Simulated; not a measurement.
Run report: WH6ClOF, geometry relaxation (part 1 of 2)

The run: geometry relaxation of WH6ClOF. Method and program: RKS B3LYP/def2-SVP.

The input holds or restrains some coordinates. It belongs to a series of runs on one base structure; here: pulled along the bonds that form and break, towards end A.

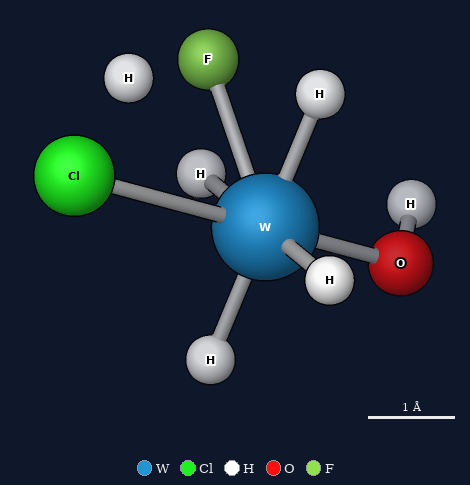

*The structure as given in the input (ball-and-stick view, seen at a tilt). Sticks mark near contacts.*

Bond lengths as drawn: Cl–W 2.74 Å, F–W 2.15 Å, H–O 1.01 Å, H–W 1.72 Å and O–W 1.94 Å.

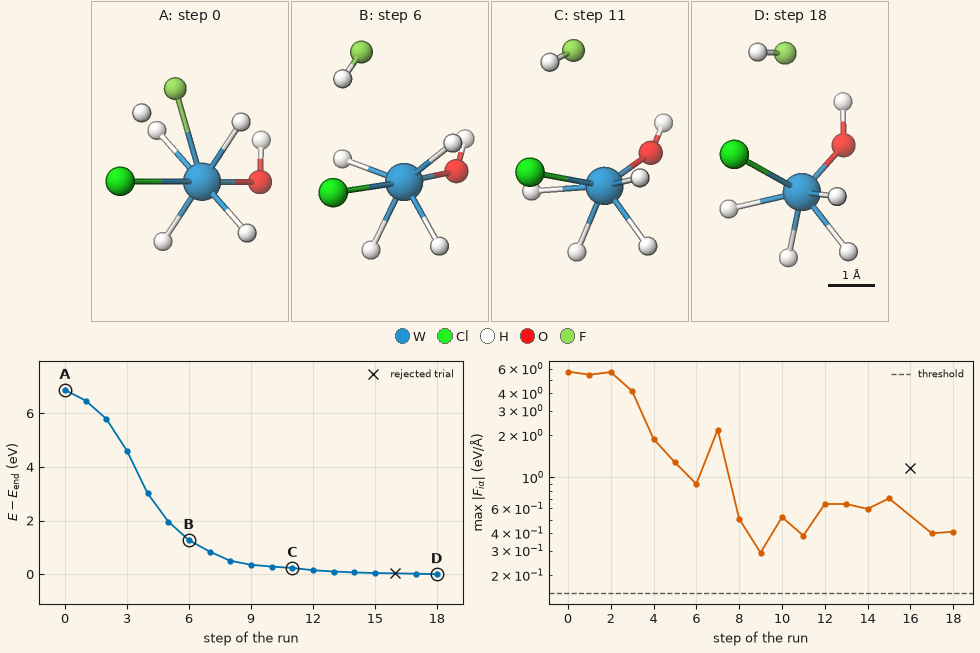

*Frames of the restrained relaxation (ball-and-stick view, seen at a tilt) above the curves, on which the letters mark them (the first geometry is step 0 here and step 1 in the log).*

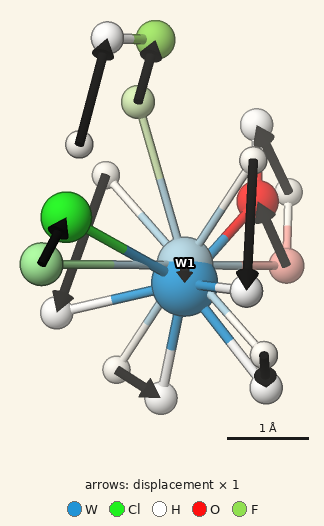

*Start (faint) and end (solid) with the displacements as black arrows, at true length (ball-and-stick view, seen at a tilt). The two geometries are laid on each other by the best rigid fit.*

H4 moves most after the best rigid fit: 1.88 Å. Largest moves by element: H 1.88 Å, F 0.94 Å, O 0.92 Å, Cl 0.74 Å, W 0.23 Å. Among the contacts that change: W1–F9 2.150 → 3.058 Å, F9–H10 1.294 → 0.930 Å, W1–Cl2 2.740 → 2.404 Å, W1–O7 1.940 → 1.838 Å. New bonds form: F9–H10 (1.29 → 0.93 Å). Bonds break: W1–F9 (2.15 → 3.06 Å). Among the angles that change: H4–W1–H6 180.0° → 116.3°, H3–W1–H5 180.0° → 117.6°, Cl2–W1–O7 180.0° → 126.1°. Over 18 geometry steps the energy falls by 6.873 eV. The largest force component goes from 5.7 to 0.41 eV/Å. The line search rejected the trial step at point 16 (counted from 0) and went back. (Atoms are counted from 1 in the order of the input.)

These pictures come from the run below.

### Input
```yaml
crystal:
  periodic: [false, false, false]
  atoms:
    - { symbol: W, position_ang: [0.0, 0.0, 0.0] }
    - { symbol: Cl, position_ang: [0.0, 0.0, 2.74] }
    - { symbol: H, position_ang: [1.72, 0.0, 0.0] }
    - { symbol: H, position_ang: [0.0, 1.72, 0.0] }
    - { symbol: H, position_ang: [-1.72, 0.0, 0.0] }
    - { symbol: H, position_ang: [0.0, -1.72, 0.0] }
    - { symbol: O, position_ang: [0.0, 0.0, -1.94] }
    - { symbol: H, position_ang: [0.5278, 0.7924, -2.2771] }
    - { symbol: F, position_ang: [1.4129, 1.4719, 0.6779] }
    - { symbol: H, position_ang: [1.0415, 1.085, 1.856] }
basis:
  gaussian: { orbitals: def2-SVP }
hamiltonian:
  xc: b3lyp
relax:
  f_tol: 0.15
  max_steps: 25
  restrain:
    - { distance: [0, 8], at: 3.05, k: 30.0 }
    - { distance: [9, 1], at: 2.57, k: 30.0 }
    - { distance: [0, 1], at: 2.39, k: 30.0 }
    - { distance: [9, 8], at: 0.92, k: 30.0 }
```

Run as:
```bash
dft run input.yaml --threads 2 --pin off --max-ram 3072MiB --backend cpu --events-out ev --progress --plain --runs-dir out
```

### What the program printed
```
The last accepted step is kept in [file] (removed where the run ends without a failure and the disk answers)
Engine: dft, aarch64-unknown-linux-gnu
Functional definition: B3LYP
  parameter a0 = 0.2
  parameter ax = 0.72
  parameter ac = 0.81
  exchange = (1 - a0 - ax)*slater_x + ax*b88_x + a0*exact_x
  correlation = (1 - ac)*vwn_rpa_c + ac*lyp_c
1140 factors; integrals over basis functions are off by at most 3.8e-4 eV
mean field evaluation 1: about -19189.2792 eV, gradient 6.1e1 eV
mean field evaluation 2: about -19020.9214 eV, gradient 2.6e2 eV
mean field evaluation 4: about -19196.1208 eV, gradient 2.3e1 eV
mean field evaluation 8: about -19197.0606 eV, gradient 7.6e-1 eV
mean field evaluation 16: about -19197.1105 eV, gradient 5.8e-3 eV
mean field evaluation 32: about -19197.1105 eV, gradient 8.3e-5 eV
mean field -19197.11050648 eV, -705.4807988442 hartree, gradient 2.6e-6 eV, S^2 0.000000; 4 other end points of the search recorded, 0 dependent functions left out
the calculation of the forces begins
reference -19197.11081004 eV, -705.4808099997 hartree; 27, 27 occupied and 81, 81 virtual orbitals, 1140 factors
relax step   1: F+E_penalty+E_count = -19197.11050648 eV  Δ(F+E_penalty+E_count) = +0.000e0 eV  max|allowed force component| = 5.707e0 eV/Å  E_restraint = 26.31245122 eV  max|allowed force component, restraints' pulls added| = 2.296e1 eV/Å  Δτ_max = 0.0000 Å  (136 SCF iters, accepted)
  distance W 0 - F 8 = 2.1500 Å
  distance H 9 - Cl 1 = 1.7445 Å
  distance W 0 - Cl 1 = 2.7400 Å
  distance H 9 - F 8 = 1.2944 Å
these checks for a lower state are left out or cut short: starts, cluster_reference, orbital_swaps, neighbouring_geometries, increment
1140 factors; integrals over basis functions are off by at most 5.6e-4 eV
mean field -19197.50384483 eV, -705.4952537620 hartree, gradient 1.5e-5 eV, S^2 0.000000; 0 other end points of the search recorded, 0 dependent functions left out
[... from here on the field's lines of each further geometry are left out, up to the last ...]
relax step   2: F+E_penalty+E_count = -19197.50384483 eV  Δ(F+E_penalty+E_count) = -3.933e-1 eV  max|allowed force component| = 5.417e0 eV/Å  E_restraint = 12.22446695 eV  max|allowed force component, restraints' pulls added| = 1.476e1 eV/Å  Δτ_max = 0.1947 Å  (60 SCF iters, accepted)
relax step   3: F+E_penalty+E_count = -19198.18489440 eV  Δ(F+E_penalty+E_count) = -6.810e-1 eV  max|allowed force component| = 5.655e0 eV/Å  E_restraint = 4.27193716 eV  max|allowed force component, restraints' pulls added| = 8.170e0 eV/Å  Δτ_max = 0.1946 Å  (57 SCF iters, accepted)
relax step   4: F+E_penalty+E_count = -19199.37597874 eV  Δ(F+E_penalty+E_count) = -1.191e0 eV  max|allowed force component| = 4.139e0 eV/Å  E_restraint = 1.04455320 eV  max|allowed force component, restraints' pulls added| = 5.608e0 eV/Å  Δτ_max = 0.1947 Å  (50 SCF iters, accepted)
relax step   5: F+E_penalty+E_count = -19200.96414851 eV  Δ(F+E_penalty+E_count) = -1.588e0 eV  max|allowed force component| = 1.883e0 eV/Å  E_restraint = 0.12929562 eV  max|allowed force component, restraints' pulls added| = 1.948e0 eV/Å  Δτ_max = 0.1947 Å  (46 SCF iters, accepted)
relax step   6: F+E_penalty+E_count = -19202.01743231 eV  Δ(F+E_penalty+E_count) = -1.053e0 eV  max|allowed force component| = 1.281e0 eV/Å  E_restraint = 0.02178057 eV  max|allowed force component, restraints' pulls added| = 1.281e0 eV/Å  Δτ_max = 0.1995 Å  (37 SCF iters, accepted)
relax step   7: F+E_penalty+E_count = -19202.70993369 eV  Δ(F+E_penalty+E_count) = -6.925e-1 eV  max|allowed force component| = 8.976e-1 eV/Å  E_restraint = 0.01199978 eV  max|allowed force component, restraints' pulls added| = 8.976e-1 eV/Å  Δτ_max = 0.1950 Å  (37 SCF iters, accepted)
relax step   8: F+E_penalty+E_count = -19203.13758942 eV  Δ(F+E_penalty+E_count) = -4.277e-1 eV  max|allowed force component| = 2.195e0 eV/Å  E_restraint = 0.01100492 eV  max|allowed force component, restraints' pulls added| = 2.195e0 eV/Å  Δτ_max = 0.1950 Å  (41 SCF iters, accepted)
relax step   9: F+E_penalty+E_count = -19203.48061594 eV  Δ(F+E_penalty+E_count) = -3.430e-1 eV  max|allowed force component| = 5.056e-1 eV/Å  E_restraint = 0.00963409 eV  max|allowed force component, restraints' pulls added| = 8.098e-1 eV/Å  Δτ_max = 0.1950 Å  (40 SCF iters, accepted)
relax step  10: F+E_penalty+E_count = -19203.62936381 eV  Δ(F+E_penalty+E_count) = -1.487e-1 eV  max|allowed force component| = 2.895e-1 eV/Å  E_restraint = 0.00541832 eV  max|allowed force component, restraints' pulls added| = 7.012e-1 eV/Å  Δτ_max = 0.1938 Å  (40 SCF iters, accepted)
relax step  11: F+E_penalty+E_count = -19203.69776771 eV  Δ(F+E_penalty+E_count) = -6.840e-2 eV  max|allowed force component| = 5.197e-1 eV/Å  E_restraint = 0.00355006 eV  max|allowed force component, restraints' pulls added| = 4.340e-1 eV/Å  Δτ_max = 0.1647 Å  (39 SCF iters, accepted)
relax step  12: F+E_penalty+E_count = -19203.74845815 eV  Δ(F+E_penalty+E_count) = -5.069e-2 eV  max|allowed force component| = 3.837e-1 eV/Å  E_restraint = 0.00677280 eV  max|allowed force component, restraints' pulls added| = 3.297e-1 eV/Å  Δτ_max = 0.2000 Å  (39 SCF iters, accepted)
relax step  13: F+E_penalty+E_count = -19203.83304514 eV  Δ(F+E_penalty+E_count) = -8.459e-2 eV  max|allowed force component| = 6.453e-1 eV/Å  E_restraint = 0.02281988 eV  max|allowed force component, restraints' pulls added| = 1.464e0 eV/Å  Δτ_max = 0.1941 Å  (38 SCF iters, accepted)
relax step  14: F+E_penalty+E_count = -19203.88116530 eV  Δ(F+E_penalty+E_count) = -4.812e-2 eV  max|allowed force component| = 6.455e-1 eV/Å  E_restraint = 0.01386899 eV  max|allowed force component, restraints' pulls added| = 7.269e-1 eV/Å  Δτ_max = 0.1838 Å  (33 SCF iters, accepted)
relax step  15: F+E_penalty+E_count = -19203.91567941 eV  Δ(F+E_penalty+E_count) = -3.451e-2 eV  max|allowed force component| = 5.950e-1 eV/Å  E_restraint = 0.00403391 eV  max|allowed force component, restraints' pulls added| = 3.996e-1 eV/Å  Δτ_max = 0.1995 Å  (33 SCF iters, accepted)
relax step  16: F+E_penalty+E_count = -19203.93811716 eV  Δ(F+E_penalty+E_count) = -2.244e-2 eV  max|allowed force component| = 7.083e-1 eV/Å  E_restraint = 0.02161579 eV  max|allowed force component, restraints' pulls added| = 1.481e0 eV/Å  Δτ_max = 0.1924 Å  (37 SCF iters, accepted)
relax step  17: F+E_penalty+E_count = -19203.93937305 eV  Δ(F+E_penalty+E_count) = -1.256e-3 eV  max|allowed force component| = 1.162e0 eV/Å  E_restraint = 0.02308719 eV  max|allowed force component, restraints' pulls added| = 2.199e0 eV/Å  Δτ_max = 0.1452 Å  (33 SCF iters, rejected (line search))
relax step  18: F+E_penalty+E_count = -19203.96317034 eV  Δ(F+E_penalty+E_count) = -2.505e-2 eV  max|allowed force component| = 3.983e-1 eV/Å  E_restraint = 0.01076137 eV  max|allowed force component, restraints' pulls added| = 7.356e-1 eV/Å  Δτ_max = 0.0726 Å  (34 SCF iters, accepted)
the calculation of the forces begins
reference -19203.98349579 eV, -705.7333765429 hartree; 27, 27 occupied and 81, 81 virtual orbitals, 1139 factors
relax step  19: F+E_penalty+E_count = -19203.98319704 eV  Δ(F+E_penalty+E_count) = -2.003e-2 eV  max|allowed force component| = 4.091e-1 eV/Å  E_restraint = 0.00627651 eV  max|allowed force component, restraints' pulls added| = 1.345e-1 eV/Å  Δτ_max = 0.1000 Å  (34 SCF iters, accepted)
  distance W 0 - F 8 = 3.0576 Å
  distance H 9 - Cl 1 = 2.5622 Å
  distance W 0 - Cl 1 = 2.4041 Å
  distance H 9 - F 8 = 0.9300 Å
1139 factors; integrals over basis functions are off by at most 1.2e-3 eV
mean field evaluation 192: about -19203.9808 eV, gradient 4.4e-1 eV
mean field -19203.98319704 eV, -705.7333655639 hartree, gradient 1.2e-5 eV, S^2 0.000000; 1 other end points of the search recorded, 0 dependent functions left out
the calculation of the forces begins
reference -19203.98349579 eV, -705.7333765429 hartree; 27, 27 occupied and 81, 81 virtual orbitals, 1139 factors
Total energy: -19203.98349579 eV, -705.7333765429 hartree
Atom 0 at    -0.155481    -0.163835     0.025899 Å, force    -0.171524    -0.174774    -0.409134 eV/Å
Atom 1 at     0.453215     0.359381     2.292021 Å, force     0.232807     0.236892     0.279447 eV/Å
Atom 2 at     0.786670    -1.413847     0.654911 Å, force    -0.003113    -0.015751    -0.001095 eV/Å
Atom 3 at    -1.406197     0.710362     0.749551 Å, force     0.005851     0.025840    -0.003837 eV/Å
Atom 4 at    -1.732544    -0.526128    -0.411798 Å, force    -0.074658    -0.020388     0.011054 eV/Å
Atom 5 at    -0.517481    -1.733210    -0.439511 Å, force    -0.006548    -0.063004    -0.004425 eV/Å
Atom 6 at     0.554275     0.597457    -1.488528 Å, force     0.046307     0.017984    -0.037201 eV/Å
Atom 7 at     1.187174     1.321948    -1.616071 Å, force    -0.047268    -0.037934     0.056948 eV/Å
Atom 8 at     1.896370     2.097848     0.180250 Å, force     0.168940     0.219392    -0.166674 eV/Å
Atom 9 at     1.916198     2.099325     1.110076 Å, force    -0.150795    -0.188258     0.274917 eV/Å
Dipole moment:     0.307673     0.365401    -0.316295 e Å
```

### Trajectory as extended XYZ (Å, eV, eV/Å), 19 frames, from step=1 to step=19
```
10
Properties=species:S:1:pos:R:3:forces:R:3 step=1 energy=-19197.11051
W     0.0000    0.0000    0.0000    3.4797   3.2343  -5.7065
Cl    0.0000    0.0000    2.7400    1.1511   1.2243  -2.1059
H     1.7200    0.0000    0.0000    1.4119  -3.9986   0.1479
H     0.0000    1.7200    0.0000   -4.1694   1.4294  -0.3297
H    -1.7200    0.0000    0.0000   -1.2228  -1.3285   1.0838
H     0.0000   -1.7200    0.0000   -1.3663  -1.1957   0.7581
O     0.0000    0.0000   -1.9400    1.1462   1.5887   3.2533
H     0.5278    0.7924   -2.2771   -0.8032  -1.1458   0.0531
F     1.4129    1.4719    0.6779    0.7995   0.6829   3.0345
H     1.0415    1.0850    1.8560   -0.4267  -0.4910  -0.1885
10
Properties=species:S:1:pos:R:3:forces:R:3 step=2 energy=-19197.50384
W    -0.0652   -0.0713   -0.0057    5.4166   5.1358  -3.0795
Cl   -0.0908   -0.0943    2.6925    0.6184   0.6792  -2.3585
H     1.7287   -0.0394    0.0063    0.7770  -3.2688   0.2771
H    -0.0385    1.7284    0.0022   -3.4678   0.7535  -0.0531
H    -1.7395   -0.0168    0.0127   -1.9086  -1.6788   0.7965
H    -0.0171   -1.7398    0.0088   -1.8330  -1.9899   0.5090
O     0.0072    0.0096   -1.9118    0.9250   1.2727   2.7062
H     0.5227    0.7855   -2.2757   -0.6270  -0.9048  -0.0340
F     1.5275    1.5929    0.7787   -0.7386  -0.8481   3.2035
H     1.1473    1.1946    1.7489    0.8378   0.8492  -1.9672
10
Properties=species:S:1:pos:R:3:forces:R:3 step=3 energy=-19198.18489
W    -0.1000   -0.1161    0.0081    5.6554   5.3992  -1.4235
Cl   -0.1770   -0.1837    2.6116    0.4222   0.4578  -2.4774
H     1.7358   -0.0805    0.0113    0.3707  -2.7283   0.2912
H    -0.0831    1.7344    0.0040   -2.9619   0.2475  -0.0124
H    -1.7715   -0.0460    0.0214   -1.9884  -1.7355   0.5235
H    -0.0501   -1.7747    0.0136   -2.0231  -2.1670   0.1908
O     0.0172    0.0229   -1.8751    0.6998   0.9188   2.3024
H     0.5167    0.7767   -2.2777   -0.4338  -0.6357  -0.0991
F     1.6264    1.6960    0.8775    0.1935   0.2047  -0.0186
H     1.2679    1.3202    1.6621    0.0657   0.0385   0.7231
```

Cost: the B3LYP/def2-SVP relaxation behind this (10 atoms in its input) took 82 s on 2 threads of Arm Neoverse V1, with a peak memory of 0.25 GiB. The host was shared, so the time is rough. The program was a development build.
